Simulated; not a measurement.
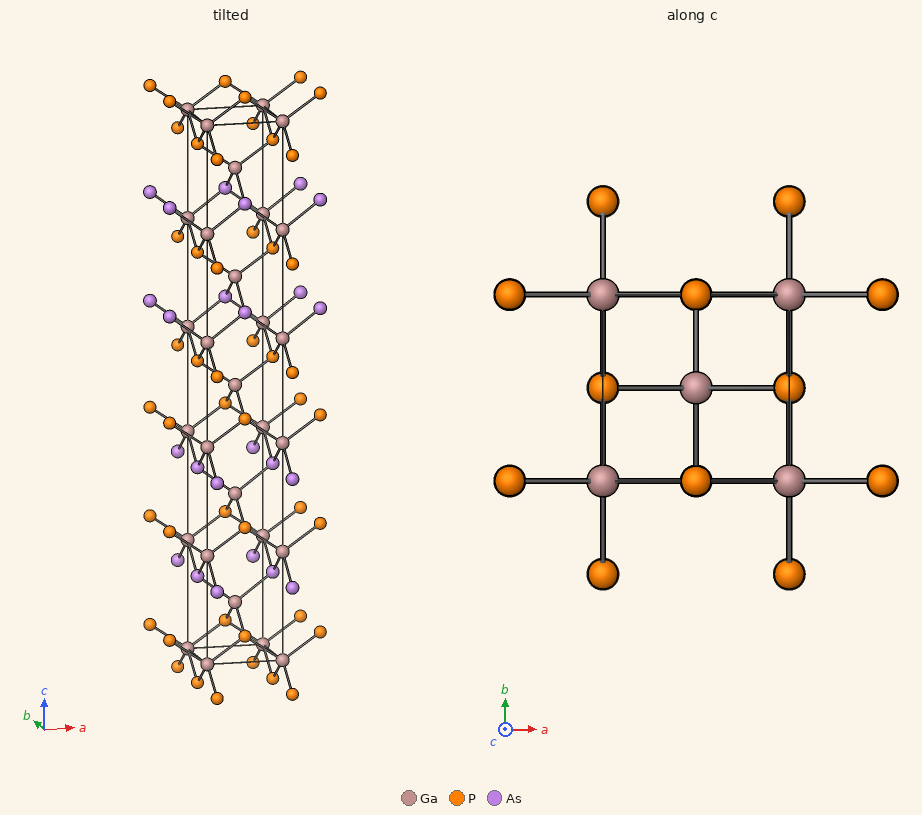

The image is a ball-and-stick drawing of a crystal, viewed slightly off an axis and along the c axis. The lines enclose the conventional unit cell; boundary atoms appear with their images. A few atoms beyond the faces are included.

Ga5As2P3, space group I-4m2 (No. 119), a = 3.958 Å, b = 3.958 Å, c = 28.033 Å, α = 90.00°, β = 90.00°, γ = 90.00°. Starting structure: a structure type filled with these elements by a generator (whether the compound takes this form wasn't checked). Earlier steps of the study, as a rule a relaxation of our own, may have changed the cell and positions, so they can lie some per cent off the listed ones. It was run through an electronic-structure code as a DFT input.

This one geometry was computed with an electronic-structure code (DFT, plane waves, PAW) at three levels of theory: PBE, LDA and r2SCAN.

> Which level gives the highest pressure at this volume, and what does that say about its equilibrium volume?

Highest: PBE (0.0 GPa), which points to the largest equilibrium volume. Lowest, with the smallest volume: LDA (-4.9 GPa). Levels within 0.5 GPa of each other can't be told apart.

> How does the band gap change with the level of theory?

LDA: a gap of 0.73 eV, direct; PBE: a gap of 0.94 eV, direct; r2SCAN: a gap of 1.43 eV, direct.

> Collect the results in a table.

| level | cutoff (eV) | k-mesh of the run's cell | gap (eV) | pressure (GPa) |
| --- | --- | --- | --- | --- |
| PBE | 420 | 10×10×10 | 0.94 | 0.0 |
| LDA | 420 | 10×10×10 | 0.73 | -4.9 |
| r2SCAN | 500 | 10×10×10 | 1.43 | -2.6 |

Gaps are taken on the k-mesh, the band path or extra points of each run.

Wall time of the runs with 10 atoms in the input: LDA single point, 3.9 min; PBE single point, 5.6 min; r2SCAN single point, 8.6 min. They ran on 4 threads of AMD EPYC 7R43 (Zen 3). Launch command: `dft run input.yaml --threads 4 --pin off --max-ram 8192MiB --backend cpu --events-out ev --progress --plain --runs-dir out`. The times give a sense of scale, and aren't a controlled comparison. The hosts were shared, so the times are rough. The program was a development build.
